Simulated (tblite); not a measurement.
# Run report: C4H3F3O2, geometry relaxation

- system: C4H3F3O2
- method: GFN2-xTB geometry optimisation, gas phase (tblite 0.8.0)

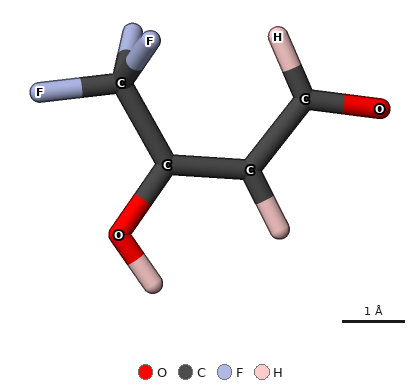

Figure 1. The starting structure (stick view, seen on its broad side). Bond lengths as drawn: C–C 1.35 to 1.53 Å, C–F 1.34 to 1.36 Å, C–H 1.08 to 1.11 Å, C–O 1.24 to 1.38 Å and H–O 0.97 Å.

**The input**
```
{"job": {"xc": "GFN2-xTB", "basis": "xTB", "kind": "relax"}, "charge": 0, "multiplicity": 1}
O      2.757700     0.401000     1.108800
C      1.647600    -0.038000     0.786000
C      0.726800     0.767300    -0.010000
C     -0.501000     0.358200    -0.404800
O     -1.318400     1.184500    -1.152600
C     -1.086200    -1.009200    -0.055900
F     -0.299500    -2.007900    -0.535800
F     -2.320000    -1.196900    -0.547600
F     -1.153700    -1.187300     1.292300
H      1.319300    -1.049800     1.101700
H      1.098400     1.748500    -0.278600
H     -0.869800     2.028800    -1.329400
```

The first line tells a small driver script what to run in tblite; the rest is the geometry in Å.

Run on 1 CPU thread, shared host.

Run as:
```bash
OMP_NUM_THREADS=1 python <driver script> task.json out
```

**The program's output**
```
step      E/eV     max force
  0    -880.89083    2.262
  1    -880.95036    2.754
  2    -880.99975    0.478
  3    -881.00924    0.275
  4    -881.01731    0.218
  5    -881.02015    0.193
  6    -881.02610    0.156
  7    -881.02863    0.120
  8    -881.02975    0.111
  9    -881.03072    0.093
 10    -881.03227    0.098
 11    -881.03354    0.076
 12    -881.03424    0.066
 13    -881.03454    0.057
 14    -881.03473    0.038
 15    -881.03486    0.025
 16    -881.03491    0.016
 17    -881.03493    0.010
 18    -881.03495    0.008
 19    -881.03496    0.007
 20    -881.03496    0.005
 21    -881.03496    0.005
 22    -881.03497    0.004
 23    -881.03497    0.002
```

**Trajectory as extended XYZ (Å, eV, eV/Å), 9 of the 12 frames kept, from step=0 to step=23**
```
12
Properties=species:S:1:pos:R:3:forces:R:3 step=0 energy=-880.89083
O     2.7577    0.4010    1.1088   -1.9930  -0.9300  -0.5300
C     1.6476   -0.0380    0.7860    1.9880   0.7740   0.6340
C     0.7268    0.7673   -0.0100   -0.4800  -0.7370   0.0770
C    -0.5010    0.3582   -0.4048   -0.1840   1.4050  -0.6190
O    -1.3184    1.1845   -1.1526    0.6840  -1.1240   0.7950
C    -1.0862   -1.0092   -0.0559   -0.1070  -0.0920   0.0060
F    -0.2995   -2.0079   -0.5358   -0.4740   0.4760   0.2560
F    -2.3200   -1.1969   -0.5476    0.6600   0.0890   0.2730
F    -1.1537   -1.1873    1.2923   -0.0080   0.0810  -0.7980
H     1.3193   -1.0498    1.1017    0.1250   0.3660  -0.1320
H     1.0984    1.7485   -0.2786   -0.0930  -0.0590  -0.0230
H    -0.8698    2.0288   -1.3294   -0.1180  -0.2490   0.0620
12
Properties=species:S:1:pos:R:3:forces:R:3 step=2 energy=-880.99975
O     2.7442    0.3924    1.1060   -0.2610  -0.1840  -0.0470
C     1.6594   -0.0341    0.7911    0.2120   0.1400   0.0620
C     0.7198    0.7543   -0.0081    0.2470   0.0400   0.0890
C    -0.5025    0.3815   -0.4137    0.0710  -0.2470   0.1980
O    -1.3064    1.1652   -1.1390   -0.0900  -0.0160  -0.0540
C    -1.0863   -1.0068   -0.0568    0.1740   0.4280  -0.1210
F    -0.3095   -1.9977   -0.5307   -0.1160   0.1680   0.0220
F    -2.3072   -1.1950   -0.5424    0.0670   0.0620   0.0040
F    -1.1540   -1.1852    1.2754   -0.0100   0.0930  -0.2150
H     1.3225   -1.0407    1.0984    0.0520   0.1190  -0.0450
H     1.0951    1.7450   -0.2787   -0.1520  -0.2760   0.0460
H    -0.8740    2.0206   -1.3275   -0.1940  -0.3260   0.0620
12
Properties=species:S:1:pos:R:3:forces:R:3 step=6 energy=-881.02610
O     2.7504    0.3829    1.1123    0.1030   0.0150   0.0450
C     1.6674   -0.0326    0.7964   -0.0060  -0.0730   0.0180
C     0.7290    0.7474   -0.0003    0.0070   0.0680  -0.0090
C    -0.4932    0.3784   -0.4031   -0.0090  -0.0430  -0.0150
O    -1.3160    1.1359   -1.1326   -0.0270   0.0100  -0.0160
C    -1.0791   -0.9814   -0.0658   -0.0160  -0.1380   0.0720
F    -0.3140   -1.9769   -0.5373    0.0530  -0.0340  -0.0670
F    -2.2994   -1.1731   -0.5492   -0.0460   0.1150  -0.0780
F    -1.1544   -1.1656    1.2607   -0.0200   0.0230   0.0930
H     1.3251   -1.0341    1.0949    0.0070  -0.0620   0.0320
H     1.0835    1.7292   -0.2784    0.0620   0.1160  -0.0260
H    -0.8980    1.9891   -1.3238   -0.1080   0.0030  -0.0500
12
Properties=species:S:1:pos:R:3:forces:R:3 step=8 energy=-881.02975
O     2.7562    0.3806    1.1161   -0.0210  -0.0400   0.0100
C     1.6721   -0.0345    0.7994   -0.0160   0.0000  -0.0120
C     0.7311    0.7489    0.0014    0.0230   0.0460  -0.0050
C    -0.4913    0.3762   -0.4017    0.0360  -0.0020   0.0020
O    -1.3208    1.1273   -1.1314    0.0110   0.0040   0.0040
C    -1.0794   -0.9837   -0.0644    0.0280   0.0070   0.0160
F    -0.3109   -1.9741   -0.5436   -0.0460  -0.0480   0.0240
F    -2.3004   -1.1602   -0.5558    0.0270   0.0290   0.0020
F    -1.1556   -1.1588    1.2639   -0.0370  -0.0700  -0.0050
H     1.3254   -1.0374    1.0962    0.0430   0.0020   0.0190
H     1.0845    1.7327   -0.2800    0.0420   0.0400   0.0040
H    -0.9098    1.9823   -1.3260   -0.0900   0.0320  -0.0560
12
Properties=species:S:1:pos:R:3:forces:R:3 step=12 energy=-881.03424
O     2.7604    0.3701    1.1228    0.0190   0.0240  -0.0040
C     1.6745   -0.0354    0.8004    0.0310   0.0190   0.0140
C     0.7396    0.7584    0.0025    0.0290  -0.0180   0.0050
C    -0.4805    0.3778   -0.3996   -0.0190   0.0330   0.0040
O    -1.3243    1.1156   -1.1286   -0.0080  -0.0140  -0.0020
C    -1.0739   -0.9827   -0.0614   -0.0050   0.0180  -0.0210
F    -0.3192   -1.9817   -0.5433   -0.0120  -0.0160   0.0350
F    -2.2943   -1.1387   -0.5623   -0.0030  -0.0040   0.0030
F    -1.1649   -1.1680    1.2643    0.0110  -0.0250  -0.0220
H     1.3333   -1.0396    1.1000   -0.0510   0.0200  -0.0360
H     1.0952    1.7431   -0.2796    0.0170  -0.0350   0.0290
H    -0.9447    1.9804   -1.3411   -0.0090  -0.0020  -0.0040
12
Properties=species:S:1:pos:R:3:forces:R:3 step=14 energy=-881.03473
O     2.7619    0.3704    1.1233    0.0240   0.0190   0.0040
C     1.6760   -0.0346    0.8011    0.0100  -0.0030   0.0030
C     0.7415    0.7581    0.0028   -0.0140  -0.0070  -0.0050
C    -0.4797    0.3797   -0.3988    0.0040  -0.0160   0.0100
O    -1.3249    1.1141   -1.1285   -0.0060   0.0120  -0.0070
C    -1.0734   -0.9811   -0.0623   -0.0110  -0.0250   0.0090
F    -0.3211   -1.9832   -0.5411    0.0110  -0.0050  -0.0010
F    -2.2937   -1.1372   -0.5626   -0.0180   0.0080  -0.0140
F    -1.1652   -1.1704    1.2625    0.0080   0.0030   0.0110
H     1.3313   -1.0382    1.0982   -0.0310   0.0110  -0.0200
H     1.0972    1.7419   -0.2778    0.0270   0.0040   0.0140
H    -0.9486    1.9799   -1.3427   -0.0040  -0.0010  -0.0030
12
Properties=species:S:1:pos:R:3:forces:R:3 step=16 energy=-881.03491
O     2.7633    0.3714    1.1236   -0.0050  -0.0020   0.0000
C     1.6774   -0.0340    0.8014   -0.0070   0.0030  -0.0090
C     0.7420    0.7579    0.0027   -0.0060   0.0050  -0.0010
C    -0.4797    0.3797   -0.3983    0.0070  -0.0140  -0.0010
O    -1.3254    1.1138   -1.1287    0.0050   0.0000   0.0060
C    -1.0738   -0.9819   -0.0623   -0.0020  -0.0080   0.0070
F    -0.3213   -1.9843   -0.5402    0.0010   0.0020  -0.0080
F    -2.2943   -1.1362   -0.5634   -0.0010   0.0000  -0.0040
F    -1.1650   -1.1714    1.2626   -0.0030   0.0050   0.0080
H     1.3289   -1.0371    1.0964   -0.0010   0.0100  -0.0050
H     1.0996    1.7416   -0.2762    0.0130   0.0030   0.0050
H    -0.9504    1.9799   -1.3437    0.0000  -0.0030   0.0000
12
Properties=species:S:1:pos:R:3:forces:R:3 step=20 energy=-881.03496
O     2.7630    0.3713    1.1236    0.0000   0.0010   0.0000
C     1.6770   -0.0335    0.8007    0.0000  -0.0010   0.0020
C     0.7421    0.7585    0.0027    0.0020   0.0020  -0.0020
C    -0.4791    0.3789   -0.3983   -0.0010   0.0040   0.0000
O    -1.3252    1.1132   -1.1280   -0.0040  -0.0020  -0.0010
C    -1.0739   -0.9824   -0.0619    0.0020   0.0010  -0.0010
F    -0.3215   -1.9846   -0.5407   -0.0010  -0.0020   0.0010
F    -2.2943   -1.1359   -0.5637    0.0010  -0.0010   0.0020
F    -1.1655   -1.1713    1.2631   -0.0010   0.0000  -0.0020
H     1.3281   -1.0361    1.0954   -0.0030  -0.0030  -0.0020
H     1.1013    1.7419   -0.2753    0.0000   0.0040   0.0000
H    -0.9508    1.9793   -1.3438    0.0030  -0.0040   0.0020
12
Properties=species:S:1:pos:R:3:forces:R:3 step=23 energy=-881.03497
O     2.7628    0.3713    1.1236    0.0000  -0.0010   0.0010
C     1.6769   -0.0335    0.8007    0.0000   0.0000   0.0000
C     0.7422    0.7588    0.0026   -0.0010   0.0000  -0.0010
C    -0.4790    0.3791   -0.3983    0.0000  -0.0010   0.0010
O    -1.3255    1.1130   -1.1279    0.0000   0.0010   0.0000
C    -1.0737   -0.9824   -0.0619    0.0000  -0.0010   0.0010
F    -0.3216   -1.9848   -0.5406    0.0010   0.0000   0.0020
F    -2.2941   -1.1361   -0.5635    0.0000   0.0010  -0.0010
F    -1.1657   -1.1712    1.2631    0.0010   0.0000   0.0010
H     1.3277   -1.0362    1.0951   -0.0010   0.0000  -0.0020
H     1.1017    1.7423   -0.2752   -0.0010   0.0020  -0.0010
H    -0.9505    1.9789   -1.3435    0.0000   0.0000   0.0000
```

**Results in brief**

```json
{"quantity": "outcome", "value": "converged"}
{"quantity": "total energy", "value": "−881.0350 eV"}
{"quantity": "peak memory", "value": "0.18 GiB"}
```

Run time: the GFN2-xTB geometry optimisation behind this (12 atoms in its input) took 0.12 s on one thread of AMD EPYC 7B13. The machine was shared with other jobs.
